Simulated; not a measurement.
The calculation's input:

```
crystal:
  periodic: [false, false, false]
  atoms:
    - {symbol: Al, position_ang: [-0.199753, 0.022075, -0.239792]}
    - {symbol: H, position_ang: [0.654727, 0.792723, -1.593956]}
    - {symbol: C, position_ang: [0.975280, -1.016100, 0.902595]}
    - {symbol: O, position_ang: [-1.759840, -0.455228, -0.738364]}
    - {symbol: H, position_ang: [0.252150, 1.594331, -0.987127]}
    - {symbol: O, position_ang: [-0.313889, 1.854593, 0.053120]}
    - {symbol: H, position_ang: [1.891380, -0.466711, 1.136578]}
    - {symbol: H, position_ang: [0.489677, -1.266757, 1.850977]}
    - {symbol: H, position_ang: [1.271178, -1.958375, 0.431658]}
    - {symbol: H, position_ang: [-2.083125, -1.352666, -0.715864]}
    - {symbol: H, position_ang: [-1.177785, 2.252213, -0.099925]}
basis:
  gaussian: {orbitals: def2-TZVPP}
hamiltonian: {xc: pbe0, dispersion: d4}
output: {orbitals: {seedname: orbitals}}
```

Command:

```sh
dft run in.yaml --threads 4 --pin off --events-out ev --progress --plain --max-ram 9574MiB
```

A transition-state structure; geometry: PBE0-D4/def2-TZVP.

Method: RKS PBE0-D4/def2-TZVPP.

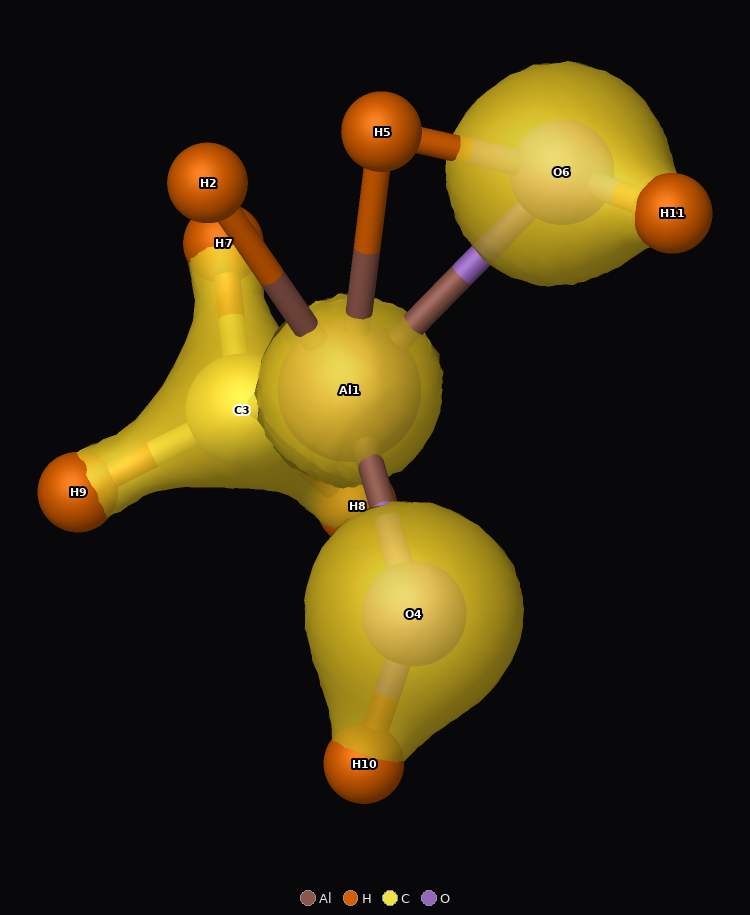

CH7AlO2. Isosurface of the total electron density at 1.5 e/Å³ (yellow), seen at an oblique angle.

Question: What does this surface tell about the bonding?

Answer: At this value the surface falls into five separate pieces. It bridges the sampled O–H (0.95 Å) contacts, where the density stays above the isovalue. It is pinched off along the sampled Al–O (1.71 Å), C–Al (1.94 Å) and Al–O (1.86 Å) contacts. On the grid the lowest density along these lines, outside the cores, is 0.77 e/Å³ (Al–O, 1.71 Å), 0.64 e/Å³ (C–Al, 1.94 Å), 2.5 e/Å³ (O–H, 0.95 Å) and 0.53 e/Å³ (Al–O, 1.86 Å).

Cost: a run of the PBE0-D4/def2-TZVPP calculation behind this (11 atoms in its input) took 2.2 s (wall time) on 4 threads of Arm Neoverse V1. The host was shared, so the time is rough. The program was a development build.
